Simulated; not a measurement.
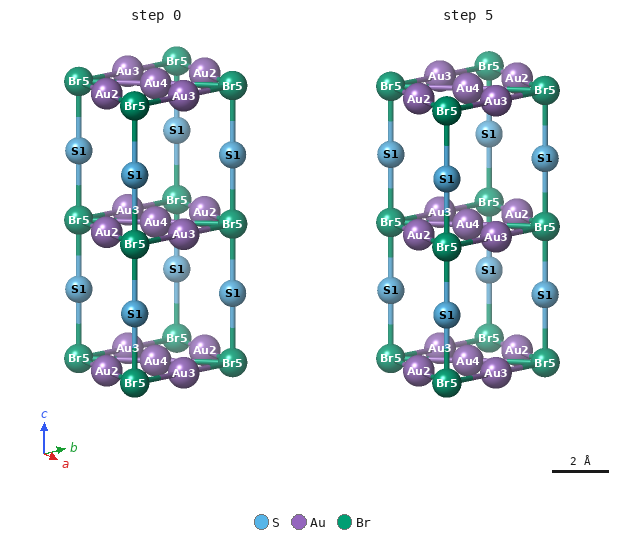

The structure of solid Au3SBr (a generated structure, set up in P6/mmm) before (left) and after (right) a relaxation, at one scale.

The picture is a ball-and-stick view of the cell of the calculation, repeated 1 × 1 × 2 with one cell outlined, seen slightly off an axis.

Theory: DFT PBE, scalar-relativistic, plane waves, PAW. Settings: plane-wave cutoff 420 eV; k-point mesh 12 × 12 × 8; occupations gaussian; smearing width 0.1 eV; no spin polarisation; cell and atoms relaxed; force threshold 0.01 eV/Å; at most 80 steps.

Summarise the run.

The atoms keep their places relative to the cell (all moves are under 0.005 Å). The drawn cell changes as follows: a = b 5.634 → 5.652 Å (+0.3 %), c 5.085 → 4.995 Å (−1.8 %); the volume changes by −1.1 %. Near-neighbour distances that change, for instance: S1–Br5 2.543 → 2.498 Å, Au2–Br5 2.817 → 2.826 Å. The space group stays P6/mmm (No. 191). The energy falls by 1.4 meV per atom in 3 accepted moves (5 points after the start). All forces vanish by symmetry, so only the cell relaxes. Pressure: 0.01 GPa at the start and 0.00 GPa at the end. The line search rejected the trial step at point 2 of the run. The SCF was repeated once at an unchanged geometry on a basis and grid sized afresh for the cell, which shifted the energy by less than 0.05 meV per atom at most. The run took 120 s on 1 thread of INTEL(R) XEON(R) PLATINUM 8581C CPU @ 2.10GHz (Emerald Rapids) (shared host), peak memory 0.69 GiB.
